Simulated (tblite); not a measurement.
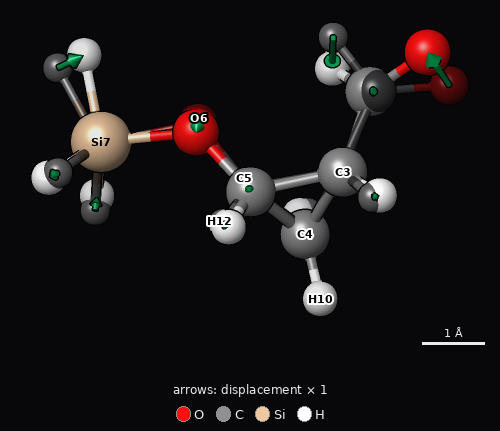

A relaxation of C$_{4}$H$_{8}$O$_{2}$Si. The starting structure is drawn faded, the final one solid; green arrows show the displacements, at their true length. The two geometries are superimposed by the best rigid fit.

A ball-and-stick model, seen face on.

The calculation used tblite, GFN2-xTB geometry optimisation, gas phase. 

Question: What did the optimiser do to the structure, and how much energy did it gain?

Answer: The atom that moves furthest after the best rigid fit is an H atom (1.01 Å). By element the largest moves are H 1.01 Å, O 0.87 Å, C 0.15 Å, Si 0.06 Å. Near-neighbour distances that change, for instance: C–O 1.437 → 1.369 Å, O–Si 1.674 → 1.628 Å, H–Si 1.486 → 1.451 Å, C–O 1.231 → 1.202 Å. Among the angles between lasting bonds that change: C–O–Si 118.6° → 129.9°, O–Si–H 109.4° → 98.7°, O–C–H 118.2° → 113.5°. Among other motions, torsion angles change about C–C by about 55°. Over 84 geometry steps the energy falls by 42.2 kJ/mol.

Timing: the GFN2-xTB geometry optimisation behind this (15 atoms in its input) took 0.83 s (wall time) on one thread of Arm Neoverse N1, with a peak memory of 0.18 GiB. The host was shared, so the time is rough.
